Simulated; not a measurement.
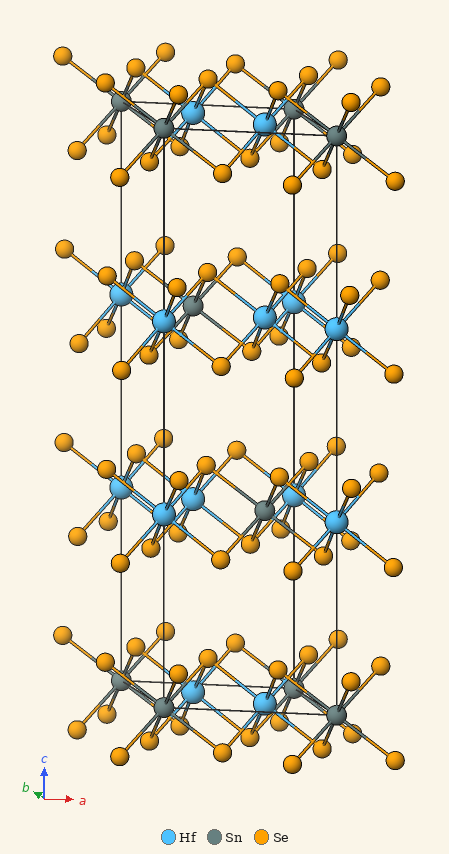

Shown here is a ball-and-stick view of the crystal, taken slightly off an axis. The wireframe shows the conventional unit cell. Some neighbours outside the box are added. Cell: a = 6.61 Å, b = 6.61 Å, c = 21.55 Å, α = 90.00°, β = 90.00°, γ = 120.00°.

Source of the structure: a structure type filled with these elements by a generator (whether the compound takes this form wasn't checked). Earlier steps of the study, as a rule a relaxation of our own, may have changed the cell and positions, so they can lie some per cent off the listed ones. A calculation with the program used it as input.

Notes on the structure:

Answer. It has the composition Hf2SnSe6. The symmetry is that of R-3 (No. 148), on a rhombohedral (trigonal R) lattice. Counting shared atoms by their share gives 6 Hf, 3 Sn, 18 Se, or 27 atoms. Around each Hf lie six Se in an octahedral arrangement at about 2.7 Å. About every Sn there are six Se in an octahedral arrangement at about 2.7 Å. Around each Se lie two Hf and one Sn in a trigonal pyramidal arrangement (about 2.7 Å to Hf, 2.7 Å to Sn). Not all metal-metal contacts are counted. The bonds build Hf2SnSe6 layers parallel to (001).

Electronic-structure method: DFT PBE, scalar-relativistic, plane waves, PAW. Parameters: an energy cutoff of 420 eV, k-points about 0.19 Å⁻¹ apart, Gaussian smearing of 0.01 eV, no spin polarisation.

What does the calculation say: metal or gapped?

Answer. A semiconductor at this level, with a gap of 0.17 eV, indirect.

Predict the Bader charges.

Answer. Hf +2.00 e; Sn +1.24 e; Se -0.87 e.

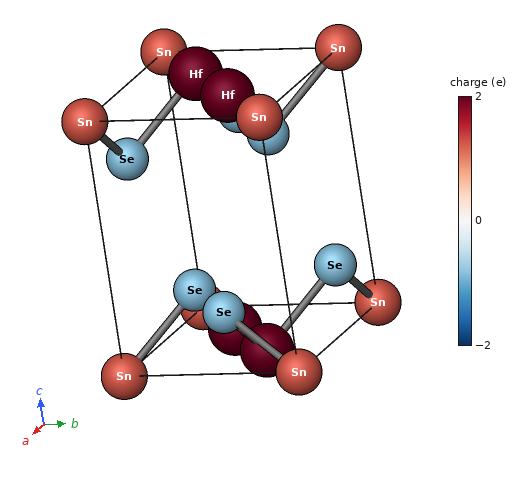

The atoms coloured by those charges. The run's cell of 9 atoms is drawn in a reduced setting, so axes and origin can differ from the first picture.

Do the forces and the stress vanish for this geometry?

Answer. Yes. All forces vanish to within 0.01 eV/Å. The pressure is 0.0 GPa, close to zero.

Run time: the PBE single point behind this (9 atoms in its input) took 11 min of wall time on one thread of Arm Neoverse N1, with a peak memory of 1.8 GiB. Command: `dft run input.yaml --threads 1 --pin off --max-ram 2560MiB --backend cpu --events-out ev --progress --plain --runs-dir out`. The host was shared, and the program was a development build.
